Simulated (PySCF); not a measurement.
**Excited-state calculation of C₂₂H₁₄**

System: C₂₂H₁₄ (pentacene), SMILES c1ccc2cc3cc4cc5ccccc5cc4cc3cc2c1.
Method: TDDFT PBE/6-31G*, vertical, gas phase, core orbitals frozen in the response (PySCF 2.14.0).

The geometry comes from this level: GFN2-xTB.

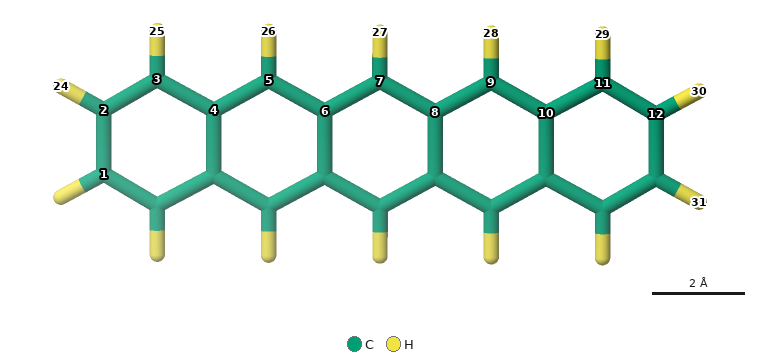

The structure as given in the input (stick view, seen on its broad side; atoms are numbered from 1 in the order of the input). Bond lengths as drawn: C–C 1.36 to 1.44 Å and C–H 1.08 Å.

The input
```
{"job": {"kind": "uv", "basis": "6-31G*", "grid": 1, "kgrid": 0, "vcut": null, "nstates": 5, "ntriplets": 2, "tda": false, "delta": ["ip_vertical"], "pop": false, "xc": "PBE"}, "charge": 0, "multiplicity": 1}
C      6.035903     0.219251    -0.914133
C      6.002052     1.172350     0.132472
C      4.827121     1.501823     0.727437
C      3.604274     0.902952     0.315534
C      2.394407     1.221078     0.905368
C      1.191135     0.625225     0.493807
C     -0.032868     0.941586     1.082149
C     -1.224781     0.346225     0.670407
C     -2.460030     0.659719     1.260341
C     -3.638489     0.066118     0.845209
C     -4.893367     0.379381     1.437817
C     -6.036039    -0.218503     1.013586
C     -6.002241    -1.171390    -0.033202
C     -4.827638    -1.500303    -0.629192
C     -3.604865    -0.900801    -0.217798
C     -2.394383    -1.220480    -0.805410
C     -1.191062    -0.624552    -0.394857
C      0.032541    -0.940705    -0.984185
C      1.224360    -0.345243    -0.572085
C      2.459721    -0.659499    -1.161191
C      3.637639    -0.063536    -0.747918
C      4.893016    -0.377883    -1.338834
H      6.984940    -0.024255    -1.369164
H      6.926285     1.631076     0.451214
H      4.793723     2.228659     1.526825
H      2.369074     1.949124     1.705043
H     -0.059133     1.668796     1.882162
H     -2.485406     1.388478     2.059275
H     -4.911740     1.107027     2.236741
H     -6.985431     0.024181     1.468213
H     -6.927036    -1.629883    -0.350765
H     -4.794738    -2.226752    -1.428955
H     -2.368797    -1.947594    -1.605477
H      0.058367    -1.669301    -1.783211
H      2.485307    -1.386388    -1.961751
H      4.911827    -1.104226    -2.138846
```

The first line tells a small driver script what to run in PySCF; the rest is the geometry in Å.

Hardware: 2 CPU threads, shared host.

Run as:
```bash
OMP_NUM_THREADS=2 python <driver script> task.json out
```

The program's output
```
start: PBE on a coarse grid of 30750 points
cycle   1  E = -845.7636810911  dE =  3.771e+00  |g| = 7.862e-01  |ddm| = 7.363e+00
cycle   2  E = -845.7025069833  dE =  6.117e-02  |g| = 9.217e-01  |ddm| = 2.397e+00
cycle   3  E = -845.9444348691  dE = -2.419e-01  |g| = 1.622e-01  |ddm| = 1.535e+00
cycle   4  E = -845.9489565786  dE = -4.522e-03  |g| = 9.525e-02  |ddm| = 3.156e-01
cycle   5  E = -845.9517786042  dE = -2.822e-03  |g| = 2.699e-02  |ddm| = 1.485e-01
cycle   6  E = -845.9519782377  dE = -1.996e-04  |g| = 9.145e-03  |ddm| = 4.219e-02
final grid: 135848 points
cycle   7  E = -845.6963984725  dE =  5.556e-05  |g| = 3.069e-02  |ddm| = 1.067e-01
cycle   8  E = -845.6936052967  dE =  2.793e-03  |g| = 9.463e-02  |ddm| = 1.787e-01
cycle   9  E = -845.6962601551  dE = -2.655e-03  |g| = 3.498e-02  |ddm| = 1.758e-01
cycle  10  E = -845.6966808549  dE = -4.207e-04  |g| = 5.596e-03  |ddm| = 5.599e-02
cycle  11  E = -845.6966900379  dE = -9.183e-06  |g| = 1.771e-03  |ddm| = 8.197e-03
cycle  12  E = -845.6966923341  dE = -2.296e-06  |g| = 5.029e-04  |ddm| = 2.629e-03
cycle  13  E = -845.6966904389  dE =  1.895e-06  |g| = 1.249e-04  |ddm| = 7.301e-04
cycle  14  E = -845.6966898901  dE =  5.487e-07  |g| = 8.761e-05  |ddm| = 2.786e-04
converged SCF energy = -845.6966898901
Vertical ionisation energy (delta-SCF) = 5.8817 eV   <S^2> = 0.755

Static polarisability (au): isotropic 301.277, principal 67.124 232.332 604.374

Singlet excitations
state   eV       nm        f      main configurations
  1   1.6455    753.5   0.02327   H->L 0.97
  2   2.3954    517.6   0.00000   H-1->L 0.63, H->L+1 0.37
  3   2.9633    418.4   0.00000   H->L+1 0.60, H-1->L 0.34
  4   3.0479    406.8   0.00748   H-2->L 0.56, H->L+2 0.44
  5   3.4102    363.6   0.00054   H-3->L 0.75, H->L+3 0.24

Triplet excitations (Tamm-Dancoff, eV): 0.9059 2.0394
```

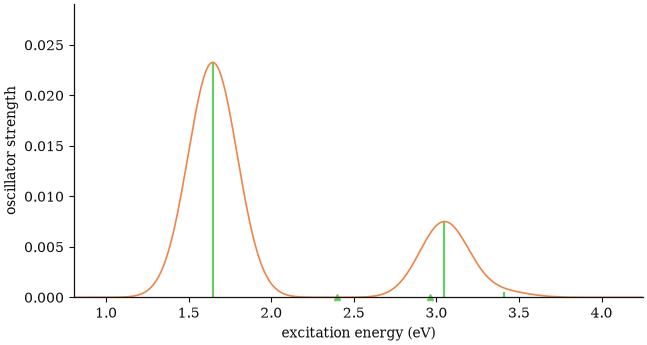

Computed excitations as sticks (degenerate states added up, dark ones marked on the axis), with a Gaussian envelope of 0.35 eV full width at half maximum, scaled to the tallest. Of the 5 states the lowest lies at 1.65 eV (f = 0.023); the strongest line is at 1.65 eV, or 753 nm (f = 0.023).

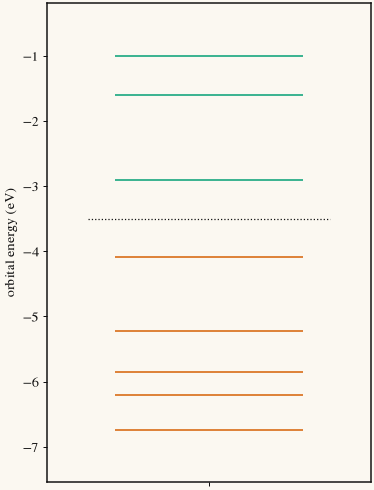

Orbital energies near the frontier; the dotted line parts filled from empty levels, and levels within 0.02 eV of each other stand side by side. Highest filled −4.09 eV, lowest empty −2.91 eV, 1.18 eV apart.

Key numbers

```csv
quantity,value
outcome,converged
total energy,−845.696690 hartree
HOMO,−4.09 eV
LUMO,−2.91 eV
dipole moment,0.00 D
mean polarisability,301.28 a.u.
vertical ionisation energy,5.88 eV
lowest singlet excitation,1.65 eV
wall time,18 s (CPU time 33 s)
peak memory,1.1 GiB
```

Hardware used: 2 threads of Arm Neoverse V1. The machine was shared with other jobs.
